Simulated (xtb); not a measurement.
**GFN0-xTB run of C2H5NOSi (SMILES [SiH3]OC1C=N1)**

What is the vertical singlet–triplet gap of C2H5NOSi at GFN0-xTB? 

The calculation is run with xtb 6.7.1.

16 further runs of the same task are left out: 16 set aside as unsound or not needed.

**1. The system as given**

C2H5NOSi has 10 atoms, charge 0, and is taken as a singlet. As SMILES, `[SiH3]OC1C=N1`. The shape is that of a GFN2-xTB optimisation. This is one conformer, not always the lowest.

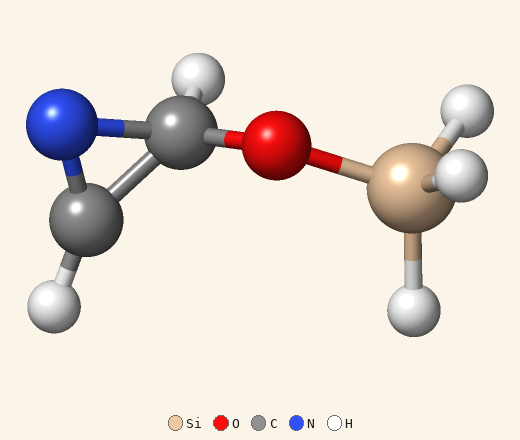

Viewed from a chosen angle; silicon light orange, oxygen red, carbon grey, nitrogen blue, hydrogen white.

**2. Energy and gradient at GFN0-xTB**

xcontrol

```
$chrg 0
$spin 0
$end
```

geom.xyz

```xyz
10

Si    -1.594190    -0.645180    -0.111930
O     -0.402970     0.220130     0.573180
C      0.959380     0.109670     0.462940
C      1.696860     1.063030    -0.338180
N      1.771180     1.262640     0.903850
H     -2.736190     0.009760     0.495860
H     -1.550260    -0.527550    -1.573490
H     -1.461500    -2.063320     0.230710
H      1.347230    -0.887510     0.643170
H      1.970450     1.458330    -1.286130
```

On the command line:

```
$ xtb --input xcontrol --gfn0 --grad -P 1 -- geom.xyz > run.log 2> xtb.err
```

Output:

```text
* xtb version 6.7.1
   ID    Z sym.   atoms
    1   14 Si     1
    2    8 O      2
    3    6 C      3, 4
    4    7 N      5
    5    1 H      6-10

           -------------------------------------------------
          |                Calculation Setup                |
           -------------------------------------------------

          program call               : xtb --input xcontrol --gfn0 --grad -P 1 -- geom.xyz
          coordinate file            : geom.xyz
          omp threads                :                     1

########################################################################
[WARNING] Please study the warnings concerning your input carefully
-1- prog_main_parseArguments: The use of '--gfn0' is discouraged, please use '--gfn 0' next time
########################################################################

           -------------------------------------------------
          |                 G F N 0 - x T B                 |
           -------------------------------------------------

      * Hamiltonian:
        H0-scaling (s, p, d)           2.000000    2.486800    2.270000
        zeta-weighting                 1.000000
      * Dispersion:
        s8                             2.850000
        a1                             0.800000
        a2                             4.600000
        s9                             0.000000
      * Repulsion:
        kExp                           1.500000
        rExp                           1.000000
      * Coulomb:
        alpha                          0.000000
        third order                    atomic
        anisotropic                    false
      * Polar bond correction:
        rad-shift                      0.053700
        strength                      -0.012900
        en-exp                         3.484700
        en-scale                       0.509700

          ...................................................
          :                      SETUP                      :
          :.................................................:
          :  # basis functions                  36          :
          :  # atomic orbitals                  35          :
          :  # shells                           21          :
          :  # electrons                        28          :
          :  electronic temp.          300.0000000     K    :
          :  accuracy                    1.0000000          :
          :  -> integral cutoff          0.2500000E+02      :
          :  -> integral neglect         0.1000000E-07      :
          ...................................................
  Checking positiv definite overlap ...  done.

         #    Occupation            Energy/Eh            Energy/eV
      -------------------------------------------------------------
         1        2.0000           -0.7197151             -19.5844
       ...           ...                  ...                  ...
         8        2.0000           -0.5059393             -13.7673
         9        2.0000           -0.4800063             -13.0616
        10        2.0000           -0.4771388             -12.9836
        11        2.0000           -0.4714177             -12.8279
        12        2.0000           -0.4620392             -12.5727
        13        2.0000           -0.4316196             -11.7450
        14        2.0000           -0.4023607             -10.9488 (HOMO)
        15                         -0.2855377              -7.7699 (LUMO)
        16                         -0.2199361              -5.9848
        17                         -0.2154575              -5.8629
        18                         -0.2124635              -5.7814
        19                         -0.1316533              -3.5825
       ...                                ...                  ...
        35                          0.7568725              20.5955
      -------------------------------------------------------------
                  HL-Gap            0.1168230 Eh            3.1789 eV
             Fermi-level            0.0000000 Eh            0.0000 eV

 EHT (total)                   0 d,  0 h,  0 min,  0.002 sec
 EHT setup                      ...        0 min,  0.000 sec (  2.806%)
 Coordination number            ...        0 min,  0.000 sec (  1.338%)
 EEQ model density              ...        0 min,  0.000 sec (  1.592%)
 D4 Dispersion                  ...        0 min,  0.000 sec (  4.974%)
 Integral evaluation            ...        0 min,  0.000 sec ( 27.971%)
 Cholesky factorization         ...        0 min,  0.000 sec (  1.598%)
 Zeroth order Hamiltonian       ...        0 min,  0.000 sec ( 11.875%)
 Gradient calculation           ...        0 min,  0.001 sec ( 43.706%)

         :::::::::::::::::::::::::::::::::::::::::::::::::::::
         ::                     SUMMARY                     ::
         :::::::::::::::::::::::::::::::::::::::::::::::::::::
         :: total energy             -14.996190822995 Eh    ::
         :: gradient norm              0.045983471841 Eh/a0 ::
         :: HOMO-LUMO gap              3.178915230295 eV    ::
         ::.................................................::
         :: H0 energy                -15.027349559587 Eh    ::
         :: repulsion energy           0.171847078619 Eh    ::
         :: electrostat energy        -0.103312717009 Eh    ::
         :: -> Gsolv                   0.000000000000 Eh    ::
         ::    -> Gsasa                0.000000000000 Eh    ::
         ::    -> Gshift               0.000000000000 Eh    ::
         :: dispersion energy         -0.002466594686 Eh    ::
         :: short-range corr.         -0.034909030332 Eh    ::
         :: add. restraining           0.000000000000 Eh    ::
         :: total charge              -0.000000000000 e     ::
         :::::::::::::::::::::::::::::::::::::::::::::::::::::

           -------------------------------------------------
          |                Property Printout                |
           -------------------------------------------------

    * Orbital Energies and Occupations

         #    Occupation            Energy/Eh            Energy/eV
      -------------------------------------------------------------
         1        2.0000           -0.7197151             -19.5844
         2        2.0000           -0.6833153             -18.5940
         3        2.0000           -0.6122398             -16.6599
         4        2.0000           -0.5991058             -16.3025
         5        2.0000           -0.5903879             -16.0653
         6        2.0000           -0.5515383             -15.0081
         7        2.0000           -0.5268511             -14.3363
         8        2.0000           -0.5059393             -13.7673
         9        2.0000           -0.4800063             -13.0616
        10        2.0000           -0.4771388             -12.9836
        11        2.0000           -0.4714177             -12.8279
        12        2.0000           -0.4620392             -12.5727
        13        2.0000           -0.4316196             -11.7450
        14        2.0000           -0.4023607             -10.9488 (HOMO)
        15                         -0.2855377              -7.7699 (LUMO)
        16                         -0.2199361              -5.9848
        17                         -0.2154575              -5.8629
        18                         -0.2124635              -5.7814
        19                         -0.1316533              -3.5825
        20                         -0.1118213              -3.0428
        21                         -0.1039635              -2.8290
        22                         -0.1002577              -2.7282
        23                         -0.0977151              -2.6590
        24                         -0.0812643              -2.2113
        25                         -0.0497586              -1.3540
       ...                                ...                  ...
        35                          0.7568725              20.5955
      -------------------------------------------------------------
                  HL-Gap            0.1168230 Eh            3.1789 eV
             Fermi-level            0.0000000 Eh            0.0000 eV

     #   Z          covCN         q      C6AA      α(0)
     1  14 Si       3.586     0.589   135.292    21.575
     2   8 O        1.623    -0.548    23.788     6.596
     3   6 C        3.722     0.516    15.345     5.660
     4   6 C        2.817     0.088    27.478     8.561
     5   7 N        1.816    -0.545    35.587     8.871
     6   1 H        0.922    -0.042     3.903     3.090
     7   1 H        0.917    -0.076     4.798     3.426
     8   1 H        0.918    -0.074     4.722     3.398
     9   1 H        0.925    -0.004     3.130     2.767
    10   1 H        0.927     0.096     1.820     2.110

 Mol. C6AA /au·bohr⁶  :       1666.473842
 Mol. C8AA /au·bohr⁸  :      52329.610619
 Mol. α(0) /au        :         66.054285

Wiberg/Mayer (AO) data.
largest (>0.10) Wiberg bond orders for each atom

 ---------------------------------------------------------------------------
     #   Z sym  total        # sym  WBO       # sym  WBO       # sym  WBO
 ---------------------------------------------------------------------------
     1  14 Si   3.928 --     2 O    1.186     8 H    0.894     7 H    0.893
                             6 H    0.891
     2   8 O    2.314 --     1 Si   1.186     3 C    0.992
     3   6 C    3.853 --     2 O    0.992     4 C    0.973     9 H    0.961
                             5 N    0.886
     4   6 C    3.825 --     5 N    1.840     3 C    0.973    10 H    0.964
     5   7 N    2.838 --     4 C    1.840     3 C    0.886
     6   1 H    0.912 --     1 Si   0.891
     7   1 H    0.910 --     1 Si   0.893
     8   1 H    0.910 --     1 Si   0.894
     9   1 H    0.998 --     3 C    0.961
    10   1 H    0.994 --     4 C    0.964
 ---------------------------------------------------------------------------

Topologies differ in total number of bonds
Writing topology from bond orders to xtbtopo.mol

 dipole moment from electron density (au)
     X       Y       Z
   0.0418  -0.5703  -1.4872  total (Debye):    4.050

           -------------------------------------------------
          | TOTAL ENERGY              -14.996190822995 Eh   |
          | GRADIENT NORM               0.045983471841 Eh/α |
          | HOMO-LUMO GAP               3.178915230295 eV   |
           -------------------------------------------------

------------------------------------------------------------------------
------------------------------------------------------------------------
 total:
 * wall-time:     0 d,  0 h,  0 min,  0.008 sec
 *  cpu-time:     0 d,  0 h,  0 min,  0.008 sec
 * ratio c/w:     1.000 speedup
 SCF:
 * wall-time:     0 d,  0 h,  0 min,  0.002 sec
 *  cpu-time:     0 d,  0 h,  0 min,  0.002 sec
 * ratio c/w:     1.000 speedup
```

Standard error:

```text
normal termination of xtb
```

Wall time 0.025 s (1 thread of Intel Xeon 6975P-C (Granite Rapids), shared host).

[end of part 1 of 2]
